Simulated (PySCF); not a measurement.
**H13NO3Si5 (SMILES [SiH3]N[Si](O[SiH3])(O[SiH3])O[SiH3]): density, localisation and related maps**

```yaml
atoms:
  - { symbol: Si, position_ang: [0.3419, -1.7490, 1.9784] }
  - { symbol: O, position_ang: [0.1734, -0.2106, 1.3800] }
  - { symbol: Si, position_ang: [-0.0360, 0.6513, -0.0067] }
  - { symbol: O, position_ang: [1.4191, 1.1866, -0.5598] }
  - { symbol: Si, position_ang: [2.9629, 0.6076, -0.7668] }
  - { symbol: O, position_ang: [-0.7116, -0.3650, -1.1084] }
  - { symbol: Si, position_ang: [-0.5592, -1.6895, -2.0906] }
  - { symbol: N, position_ang: [-1.0091, 2.0237, 0.2626] }
  - { symbol: Si, position_ang: [-2.6343, 2.0624, 0.8872] }
  - { symbol: H, position_ang: [0.4169, -1.6677, 3.4632] }
  - { symbol: H, position_ang: [1.5950, -2.3686, 1.4485] }
  - { symbol: H, position_ang: [-0.8222, -2.5959, 1.5800] }
  - { symbol: H, position_ang: [3.6937, 1.5413, -1.6672] }
  - { symbol: H, position_ang: [2.9158, -0.7525, -1.3885] }
  - { symbol: H, position_ang: [3.6687, 0.5154, 0.5448] }
  - { symbol: H, position_ang: [0.1537, -2.7863, -1.3656] }
  - { symbol: H, position_ang: [-1.9202, -2.1546, -2.4778] }
  - { symbol: H, position_ang: [0.2176, -1.3352, -3.3152] }
  - { symbol: H, position_ang: [-0.5770, 2.9023, -0.0078] }
  - { symbol: H, position_ang: [-2.7281, 2.8780, 2.1373] }
  - { symbol: H, position_ang: [-3.5990, 2.6392, -0.0996] }
  - { symbol: H, position_ang: [-3.0164, 0.6521, 1.1862] }
```

Geometry: PBE0-D3(BJ)/def2-SVP.

These are results of PBE0/pcSseg-1, SCF density, gas phase, non-relativistic in PySCF, not measurements.

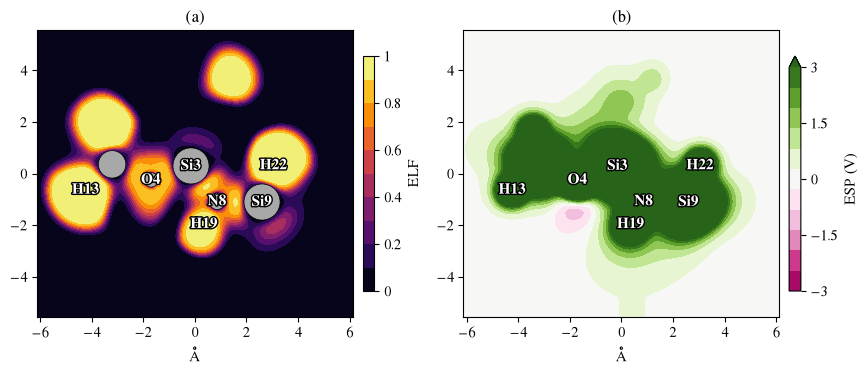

Figure 1. (a) ELF; (b) electrostatic potential on the plane of atoms Si3, N8 and H19. Grey discs cover the atomic cores in the ELF map.

Q: Read the bonding off the picture.

A: The section cuts through Si, O, N and H sites. Si–O (1.65 Å): the ELF peaks at about 0.85 between the atoms: a shared but strongly polarised pair. Si–N (1.70 Å): the ELF peaks at about 0.90 between the atoms, as expected for a shared but strongly polarised pair. N–H (1.02 Å): the ELF climbs to about 1 towards the hydrogen, as it does in any bond to H: a covalent bond by its length. Si–H (1.49 Å): the ELF climbs to about 1 towards the hydrogen. The ELF also peaks beside O4, away from the bonds: lone-pair regions. In this plane, outside the dense part of the molecule, the potential is most negative (−1.1 V) near O4.

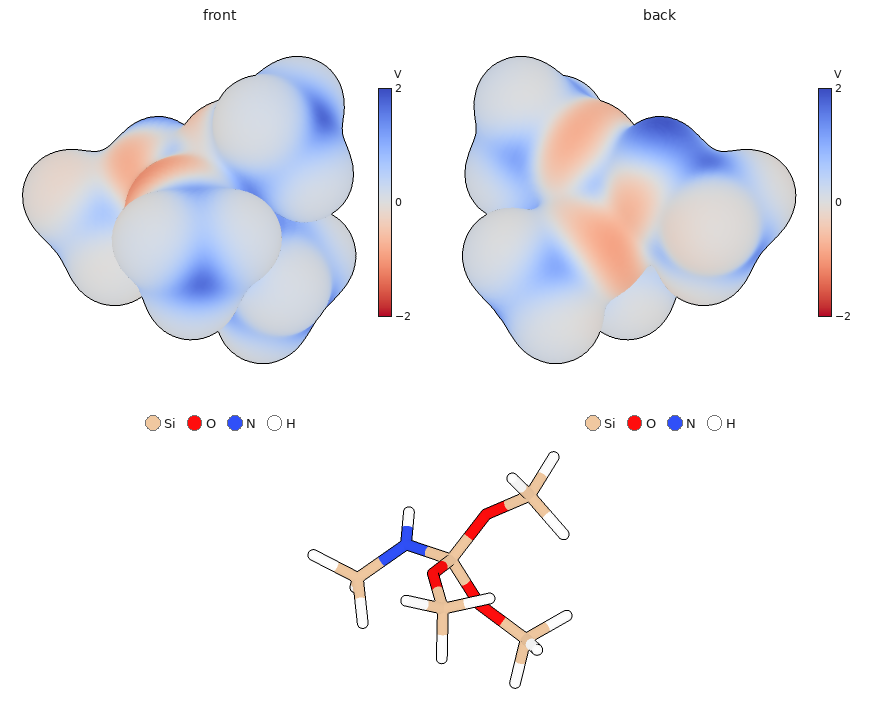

Figure 2. The electrostatic potential painted on the density surface at 0.002 e/bohr³, seen from the front and from behind; the colour scale runs from red (negative) to blue (positive). The bare structure is drawn below in the same view.

Q: Which sites attract a positive test charge, and which a negative one?

A: A positive charge is drawn to the negative regions and a negative charge to the positive ones. The most negative region (about −1.0 V, or −23 kcal/mol for a unit charge) lies over O2, the most positive (about +1.7 V, or +39 kcal/mol for a unit charge) over Si3, Si5 and H19. O2 is a likely acceptor of a hydrogen bond.

Q: How polar is the molecule by this calculation?

A: Its dipole moment is 0.76 D.

Time and hardware: the PBE0/pcSseg-1 NMR shielding run behind this (22 atoms in its input) needed 82 s of wall time on one thread of Arm Neoverse V1, with a peak memory of 1.6 GiB. The host was shared, so the time is rough.
